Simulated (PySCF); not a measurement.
## Electronic structure of C4H10S (SMILES CCSCC) in real space

```tsv
atom	x (Å)	y (Å)	z (Å)
C	-1.8661	-0.0689	0.4344
C	-1.1609	0.8860	-0.5072
S	-0.2223	0.0926	-1.8313
C	1.0243	-0.8341	-0.9095
C	1.9792	0.0194	-0.0998
H	-2.4542	0.4859	1.1706
H	-1.1552	-0.6884	0.9856
H	-2.5353	-0.7329	-0.1153
H	-0.5106	1.5736	0.0390
H	-1.8880	1.5028	-1.0416
H	1.5628	-1.3860	-1.6841
H	0.5320	-1.5805	-0.2814
H	2.7385	-0.6048	0.3800
H	2.4823	0.7503	-0.7353
H	1.4576	0.5636	0.6903
```

Geometry: PBE0-D3(BJ)/def2-TZVP.

The calculation used PBE0/pcSseg-2, SCF density, gas phase, non-relativistic in PySCF.

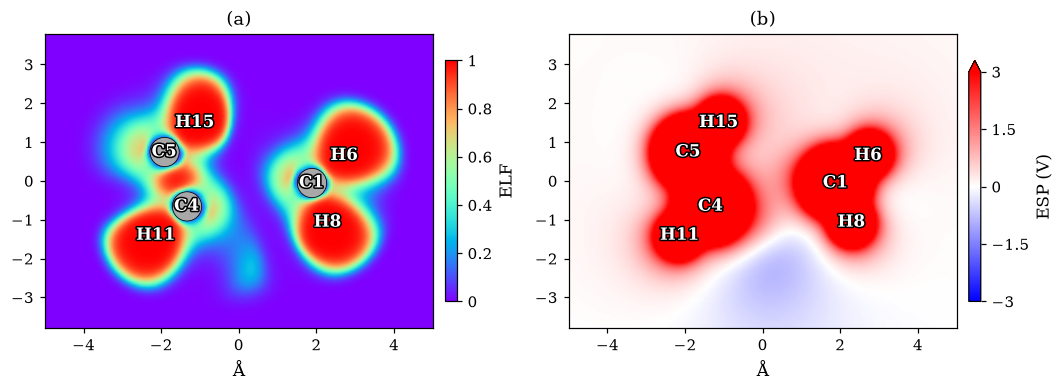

Figure 1. (a) ELF; (b) molecular electrostatic potential on the plane of atoms C5, C4 and H11. Grey discs cover the atomic cores in the ELF map.

Question: What does the map show?

Answer:
- The plane passes through C and H nuclei.
- C–C (1.52 Å): the ELF peaks at about 0.95 between the atoms: a covalent bond.
- C–H (1.09 Å): the ELF climbs to about 1 towards the hydrogen, as it does in any bond to H (an ordinary covalent bond to hydrogen).
- In this plane, outside the dense part of the molecule, the potential is most negative (−0.8 V) near S3, which lies off the plane.

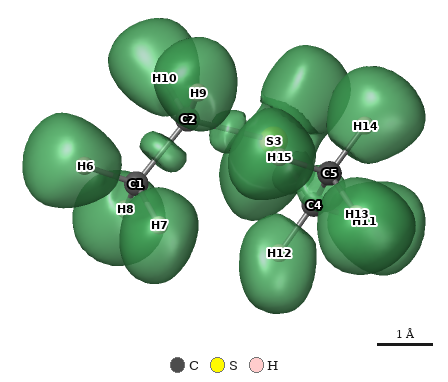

Figure 2. Isosurface of the ELF at 0.8 (green), seen at a tilt. Core shells and regions of very low density are left out.

Question: Identify the bonds, lone pairs and shells in this picture.

Answer: At this value the surface marks out two regions between bonded C–C atoms (shared pairs), two regions between bonded C–S atoms (shared pairs), ten regions around hydrogen nuclei and one lobe on S, pointing away from the bonds (lone pairs, which may merge into one lobe).


 C–S (1.81 Å): the ELF peaks at about 0.90 between the atoms; a covalent bond.

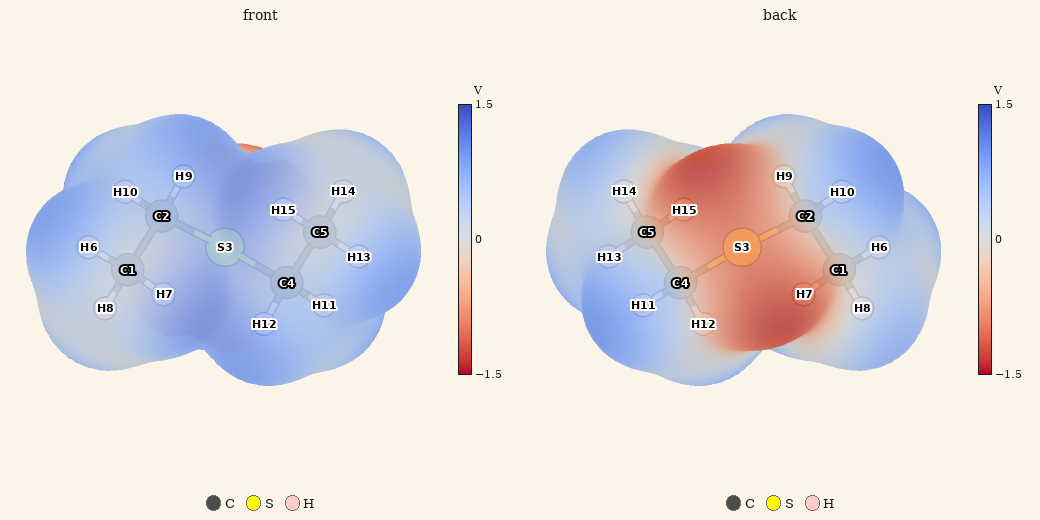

Figure 3. The molecular electrostatic potential painted on the density surface at 0.002 e/bohr³, seen from the front and from behind; the colour scale runs from red (negative) to blue (positive).

Question: Describe the electrostatic potential map.

Answer: The most negative region (about −1.2 V, or −28 kcal/mol for a unit charge) lies over S3, the most positive (about +0.9 V, or +21 kcal/mol for a unit charge) over the H atoms.

Cost: the PBE0/pcSseg-2 NMR shielding run behind this (15 atoms in its input) took 66 s (wall time) on 2 threads of Intel Xeon at 2.7 GHz, with a peak memory of 2.4 GiB. The host was shared, so the time is rough.
